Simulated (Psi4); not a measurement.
# Run report: CHClFGeN, excited-state calculation

- system: CHClFGeN, SMILES N#[C][GeH]([F])[Cl]
- method: TDA (CAM-B3LYP)/pcseg-1, RKS (Psi4 1.11)

The geometry comes from this level: PBE0-D4/def2-TZVP.

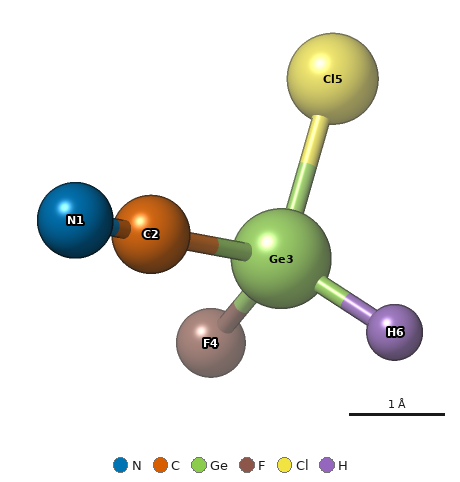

Fig. 1: The input geometry (ball-and-stick view, seen at a tilt; atoms are numbered from 1 in the order of the input). Sticks mark near contacts. Bond lengths as drawn: Cl–Ge 2.11 Å, C–Ge 1.91 Å, C–N 1.15 Å, F–Ge 1.72 Å and Ge–H 1.52 Å.

### Input file (input.inp)
```python
memory 1600 MB

molecule mol {
  0 1
  N     -1.036900    -2.307000     0.030700
  C     -0.544000    -1.267300     0.040100
  Ge     0.237100     0.477900     0.107700
  F      1.896000     0.253800    -0.276600
  Cl    -0.627600     1.648100    -1.423900
  H      0.117300     1.130400     1.475800
  symmetry c1
}

set basis pcseg-1
set puream true
set scf_type pk
set dft_radial_points 99
set dft_spherical_points 590
set save_jk true

from psi4.driver.procrouting.response.scf_response import tdscf_excitations
result, w = energy("cam-b3lyp", return_wfn=True)
states = tdscf_excitations(w, states=4, tda=True)
```

Launched with:
```bash
psi4 input.inp input.out -n 1
```

### What the program printed
```
Psi4 1.11 release

   => Loading Basis Set <=

    Name: PCSEG-1
    Role: ORBITAL
    Keyword: BASIS

         ---------------------------------------------------------
                                   SCF
                              RKS Reference
                        1 Threads,   1525 MiB Core
         ---------------------------------------------------------

  ==> Geometry <==

    Molecular point group: c1
    Full point group: C1

    Geometry (in Angstrom), charge = 0, multiplicity = 1:

       Center              X                  Y                   Z               Mass
    ------------   -----------------  -----------------  -----------------  -----------------
         N           -1.105794177654    -2.638876480622     0.319192877839    14.003074004430
         C           -0.612894177654    -1.599176480622     0.328592877839    12.000000000000
         GE           0.168205822346     0.146023519378     0.396192877839    73.921177761000
         F            1.827105822346    -0.078076480622     0.011892877839    18.998403162730
         CL          -0.696494177654     1.316223519378    -1.135407122161    34.968852682000
         H            0.048405822346     0.798523519378     1.764292877839     1.007825032230

  Running in c1 symmetry.

  Rotational constants: A =      0.12118  B =      0.06963  C =      0.05042 [cm^-1]
  Rotational constants: A =   3632.83780  B =   2087.59149  C =   1511.54754 [MHz]
  Nuclear repulsion =  429.988124813703280

  Charge       = 0
  Multiplicity = 1
  Electrons    = 72
  Nalpha       = 36
  Nbeta        = 36

  ==> Algorithm <==

  SCF Algorithm Type is PK.
  DIIS enabled.
  MOM disabled.
  Fractional occupation disabled.
  Guess Type is SAD.
  Energy threshold   = 1.00e-06
  Density threshold  = 1.00e-06
  Integral threshold = 1.00e-12

  ==> Primary Basis <==

  Basis Set: PCSEG-1
    Blend: PCSEG-1
    Number of shells: 40
    Number of basis functions: 92
    Number of Cartesian functions: 98
    Spherical Harmonics?: true
    Max angular momentum: 2

  ==> DFT Potential <==

   => LibXC <=

    Version 7.1.2

   => Composite Functional: CAM-B3LYP <=

    CAM-B3LYP Hyb-GGA Exchange-Correlation Functional

    Deriv               =              1
    GGA                 =           TRUE
    Meta                =          FALSE

    Exchange Hybrid     =           TRUE
    MP2 Hybrid          =          FALSE

   => Exchange Functionals <=

    0.3500         Becke 88 [omega = 0.3300]
    0.4600   Short-range recipe for B88 functional - erf [omega = 0.3300]

   => Exact (HF) Exchange <=

    0.4600            HF,LR [omega = 0.3300]
    0.1900               HF

   => Correlation Functionals <=

    0.1900   Vosko, Wilk & Nusair (VWN5)
    0.8100   Lee, Yang & Parr

   => LibXC Density Thresholds  <==

    XC_HYB_GGA_XC_CAM_B3LYP:  1.00E-14

   => Molecular Quadrature <=

    Radial Scheme          =       TREUTLER
    Pruning Scheme         =           NONE
    Nuclear Scheme         =       TREUTLER

    Blocking Scheme        =         OCTREE
    BS radius alpha        =              1
    Pruning alpha          =              1
    Radial Points          =             99
    Spherical Points       =            590
    Total Points           =         330933
    Total Blocks           =           2456
    Max Points             =            256
    Max Functions          =             88
    Weights Tolerance      =       1.00E-15

  ==> Integral Setup <==

  Using in-core PK algorithm.
   Calculation information:
      Number of atoms:                   6
      Number of AO shells:              40
      Number of primitives:             98
      Number of atomic orbitals:        98
      Number of basis functions:        92

      Integral cutoff                 1.00e-12
      Number of threads:                 1

  Performing in-core PK
  Using 27458343 doubles for integral storage.
  We computed 274237 shell quartets total.
  Whereas there are 336610 unique shell quartets.

  Computing range-separated integrals for PK
  We computed 274237 wK shell quartets total.
  Whereas there are 336610 wK unique shell quartets.

  ==> DiskJK: Disk-Based J/K Matrices <==

    J tasked:                  Yes
    K tasked:                  Yes
    wK tasked:                 Yes
    Omega:               3.300E-01
    Memory [MiB]:              546
    Schwarz Cutoff:          1E-12

  Cached 50.0% of DFT collocation blocks in 0.314 [GiB].

  Minimum eigenvalue in the overlap matrix is 7.0202022475E-03.
  Reciprocal condition number of the overlap matrix is 1.7500508132E-03.
    Using symmetric orthogonalization.

  ==> Pre-Iterations <==

  SCF Guess: Superposition of Atomic Densities via on-the-fly atomic UHF (no occupation information).

   -------------------------
    Irrep   Nso     Nmo
   -------------------------
     A         92      92
   -------------------------
    Total      92      92
   -------------------------

  ==> Iterations <==

                        Total Energy        Delta E     RMS |[F,P]|

   @RKS iter SAD: -2726.30185765450187   -2.72630e+03   0.00000e+00
   @RKS iter   1: -2729.80015241750198   -3.49829e+00   1.20918e-02 DIIS/ADIIS
   @RKS iter   2: -2730.06242733375757   -2.62275e-01   9.10054e-03 DIIS/ADIIS
   @RKS iter   3: -2730.27354513780438   -2.11118e-01   4.35483e-03 DIIS/ADIIS
   @RKS iter   4: -2730.34000612507452   -6.64610e-02   8.03848e-04 DIIS/ADIIS
   @RKS iter   5: -2730.34231130915123   -2.30518e-03   1.58764e-04 DIIS/ADIIS
   @RKS iter   6: -2730.34244406882863   -1.32760e-04   2.68069e-05 DIIS
   @RKS iter   7: -2730.34244763502193   -3.56619e-06   7.55762e-06 DIIS
   @RKS iter   8: -2730.34244789204604   -2.57024e-07   3.12074e-06 DIIS
   @RKS iter   9: -2730.34244792185700   -2.98110e-08   1.03389e-06 DIIS
   @RKS iter  10: -2730.34244792602021   -4.16321e-09   1.37948e-07 DIIS
  Energy and wave function converged.

  ==> Post-Iterations <==

   Electrons on quadrature grid:
      Ntotal   =   72.0000001073 ; deviation = 1.073e-07

    Orbital Energies [Eh]
    ---------------------

    Doubly Occupied:

       1A   -398.810287     2A   -101.611670     3A    -49.890517
       4A    -44.441956     5A    -44.441745     6A    -44.440820
       7A    -24.763396     8A    -14.432847     9A    -10.308816
      10A     -9.554876    11A     -7.322537    12A     -7.315129
      13A     -7.314823    14A     -6.396683    15A     -4.592967
      16A     -4.592002    17A     -4.588589    18A     -1.430512
      19A     -1.419471    20A     -1.415678    21A     -1.414556
      22A     -1.414174    23A     -1.271422    24A     -1.023776
      25A     -0.944591    26A     -0.723988    27A     -0.588483
      28A     -0.552541    29A     -0.541042    30A     -0.505662
      31A     -0.479808    32A     -0.461743    33A     -0.448107
      34A     -0.442297    35A     -0.428394    36A     -0.422238

    Virtual:

      37A     -0.016374    38A     -0.009892    39A      0.021234
      40A      0.086328    41A      0.108507    42A      0.142055
      43A      0.157317    44A      0.251823    45A      0.280412
      46A      0.317088    47A      0.345153    48A      0.372921
      49A      0.379702    50A      0.411878    51A      0.427428
      52A      0.446824    53A      0.471791    54A      0.544712
      55A      0.556212    56A      0.575302    57A      0.614210
      58A      0.664979    59A      0.706765    60A      0.715581
      61A      0.773856    62A      0.806911    63A      0.838287
      64A      0.840412    65A      0.850247    66A      0.886092
      67A      0.916025    68A      1.098827    69A      1.108444
      70A      1.192086    71A      1.224606    72A      1.254866
      73A      1.506706    74A      1.627470    75A      1.631633
      76A      1.687328    77A      1.706624    78A      1.984594
      79A      2.012150    80A      2.105045    81A      2.141998
      82A      2.164849    83A      2.242554    84A      2.521019
      85A      2.529671    86A      2.562429    87A      2.584229
      88A      2.603271    89A      2.722982    90A      2.756863
      91A      2.791763    92A      3.102771

    Final Occupation by Irrep:
              A
    DOCC [    36 ]
    NA   [    36 ]
    NB   [    36 ]

  @RKS Final Energy: -2730.34244792602021

   => Energetics <=

    Nuclear Repulsion Energy =            429.9881248137032799
    One-Electron Energy =               -4649.7730766774257063
    Two-Electron Energy =                1589.9894660822037622
    DFT Exchange-Correlation Energy =    -100.5469621445018333
    Empirical Dispersion Energy =           0.0000000000000000
    VV10 Nonlocal Energy =                  0.0000000000000000
    Total Energy =                      -2730.3424479260202133

Computation Completed

Properties will be evaluated at   0.000000,   0.000000,   0.000000 [a0]

Properties computed using the SCF density matrix

 Multipole Moments:

 ------------------------------------------------------------------------------------
     Multipole            Electronic (a.u.)      Nuclear  (a.u.)        Total (a.u.)
 ------------------------------------------------------------------------------------

 L = 1.  Multiply by 2.5417464519 to convert [e a0] to [Debye]
 Dipole X            :          2.5867258           -2.6142108           -0.0274850
 Dipole Y            :          2.7384031           -1.7438517            0.9945513
 Dipole Z            :          1.6894948           -1.0327595            0.6567353
 Magnitude           :                                                    1.1921363

 ------------------------------------------------------------------------------------

	total time  =         12 seconds =       0.20 minutes

******************************************************************************************
**********                               WARNING                                **********
**********       The names of excited state variables changed between 1.5       **********
**********     and 1.6. For a quick solution, remove the symmetry specifier     **********
**********   from the variable name. For full details, see 'Notes on Psivars'   **********
**********                        in the documentation.                         **********
******************************************************************************************

         ---------------------------------------------------------
                         TDSCF excitation energies
         ---------------------------------------------------------

  ==> Options <==

     Residual threshold  : 1.0000e-04
     Initial guess       : denominators
     Reference           : RHF
     Solver type         : TDA (Davidson)

  ==> Requested Excitations <==

      4 singlet states with A symmetry

  ==> Seeking the lowest 4 singlet states with A symmetry

                         Generalized Davidson Solver

  ==> Options <==

    Max number of iterations        = 60
    Eigenvector tolerance           = 1.0000e-04
    Max number of expansion vectors = 800

  => Iterations <=
                           Max[D[value]]     Max[|R|]   # vectors
  DavidsonSolver iter   1:   2.83295e-01  5.41229e-02     16
  DavidsonSolver iter   2:   1.45899e-02  3.39883e-02     20
  DavidsonSolver iter   3:   1.17442e-03  9.79914e-03     24
  DavidsonSolver iter   4:   1.86109e-04  4.12137e-03     28
  DavidsonSolver iter   5:   3.09497e-05  1.52092e-03     32
  DavidsonSolver iter   6:   3.23427e-06  3.69142e-04     36
  DavidsonSolver iter   7:   2.14884e-07  1.28448e-04     39
  DavidsonSolver iter   8:   1.98459e-08  9.28863e-05     41      Converged

******************************************************************************************
**********                               WARNING                                **********
**********  Length-gauge rotatory strengths are **NOT** gauge-origin invariant  **********
******************************************************************************************

                                    Excitation Energy         Total Energy        Oscillator Strength             Rotatory Strength
     #   Sym: GS->ES (Trans)        au              eV              au          au (length)    au (velocity)    au (length)    au (velocity)
    ---- -------------------- --------------- --------------- --------------- --------------- --------------- --------------- ---------------
     1        A->A (1 A)       0.25957         7.06329        -2730.08288      0.0009          0.0005         -0.0018         -0.0013
     2        A->A (1 A)       0.27018         7.35191        -2730.07227      0.0100          0.0128          0.0062          0.0069
     3        A->A (1 A)       0.27064         7.36451        -2730.07181      0.0009          0.0003          0.0014          0.0008
     4        A->A (1 A)       0.27442         7.46722        -2730.06803      0.0181          0.0214          0.0211          0.0252

Contributing excitations
Only contributions with abs(coeff) > 1.00e-01 will be printed:

Excited State    1 (1 A):   0.25957 au   175.53 nm f = 0.0009
  Sums of squares: Xssq =  1.000000e+00
     31a  ->  37a    -0.177562 ( 3.153%)
     33a  ->  38a    -0.335680 (11.268%)
     33a  ->  39a     0.197959 ( 3.919%)
     34a  ->  37a     0.761506 (57.989%)
     34a  ->  38a    -0.185046 ( 3.424%)
     34a  ->  41a     0.243701 ( 5.939%)
     35a  ->  37a    -0.166726 ( 2.780%)
     35a  ->  38a     0.185339 ( 3.435%)
     36a  ->  37a    -0.102416 ( 1.049%)
     36a  ->  38a     0.122922 ( 1.511%)

Excited State    2 (1 A):   0.27018 au   168.64 nm f = 0.0100
  Sums of squares: Xssq =  1.000000e+00
     32a  ->  39a    -0.112534 ( 1.266%)
     33a  ->  37a    -0.105538 ( 1.114%)
     33a  ->  38a    -0.399397 (15.952%)
     33a  ->  39a     0.276858 ( 7.665%)
     34a  ->  37a    -0.236566 ( 5.596%)
     34a  ->  38a     0.235655 ( 5.553%)
     35a  ->  37a     0.211184 ( 4.460%)
     35a  ->  38a     0.263783 ( 6.958%)
     36a  ->  37a     0.434317 (18.863%)
     36a  ->  38a     0.518450 (26.879%)

Excited State    3 (1 A):   0.27064 au   168.35 nm f = 0.0009
  Sums of squares: Xssq =  1.000000e+00
     31a  ->  38a    -0.112448 ( 1.264%)
     33a  ->  37a    -0.533909 (28.506%)
     33a  ->  38a     0.182238 ( 3.321%)
     33a  ->  41a    -0.170884 ( 2.920%)
     34a  ->  37a     0.324804 (10.550%)
     34a  ->  38a     0.458642 (21.035%)
     34a  ->  39a    -0.280806 ( 7.885%)
     35a  ->  37a     0.220539 ( 4.864%)
     35a  ->  38a    -0.241919 ( 5.852%)
     36a  ->  37a     0.203499 ( 4.141%)
     36a  ->  38a    -0.185158 ( 3.428%)

Excited State    4 (1 A):   0.27442 au   166.04 nm f = 0.0181
  Sums of squares: Xssq =  1.000000e+00
     33a  ->  37a    -0.163989 ( 2.689%)
     33a  ->  38a    -0.340938 (11.624%)
     33a  ->  39a     0.239879 ( 5.754%)
     34a  ->  37a    -0.186128 ( 3.464%)
     34a  ->  38a     0.161607 ( 2.612%)
     35a  ->  37a     0.290296 ( 8.427%)
     35a  ->  38a     0.340383 (11.586%)
     36a  ->  37a    -0.479574 (22.999%)
     36a  ->  38a    -0.485868 (23.607%)
     36a  ->  39a    -0.162005 ( 2.625%)

******************************************************************************************
**********                               WARNING                                **********
**********       The names of excited state variables changed between 1.5       **********
**********     and 1.6. For a quick solution, remove the symmetry specifier     **********
**********   from the variable name. For full details, see 'Notes on Psivars'   **********
**********                        in the documentation.                         **********
******************************************************************************************

    Psi4 run time: 0:00:39.29
```

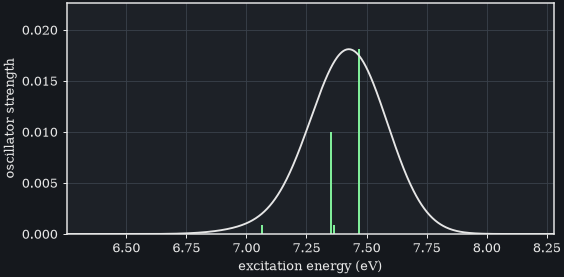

Fig. 2: Computed excitations as sticks (degenerate states added up, dark ones marked on the axis), with a Gaussian envelope of 0.35 eV full width at half maximum, scaled to the tallest. Of the 4 states the lowest lies at 7.06 eV (f = 0.001); the strongest line is at 7.47 eV, or 166 nm (f = 0.018).

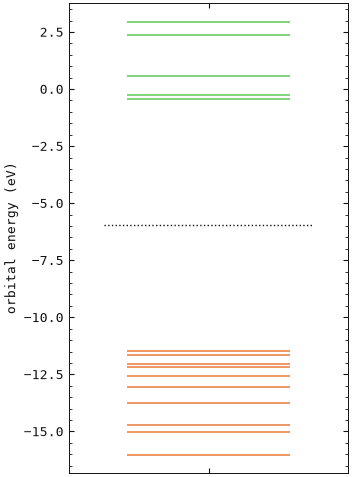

Fig. 3: Orbital energies near the frontier; the dotted line parts filled from empty levels, and levels within 0.02 eV of each other stand side by side. Highest filled −11.49 eV, lowest empty −0.45 eV, 11.04 eV apart.

### Results in brief

- outcome: converged
- total energy: −2730.342448 hartree
- basis functions: 92
- HOMO: −11.49 eV
- LUMO: −0.45 eV
- dipole moment: 3.03 D
- lowest excitation: 7.06 eV
- hardware: 1 thread of AMD EPYC (Zen 4), 24 GiB of memory available, shared host
- wall time: 41 s
- peak memory: 0.77 GiB
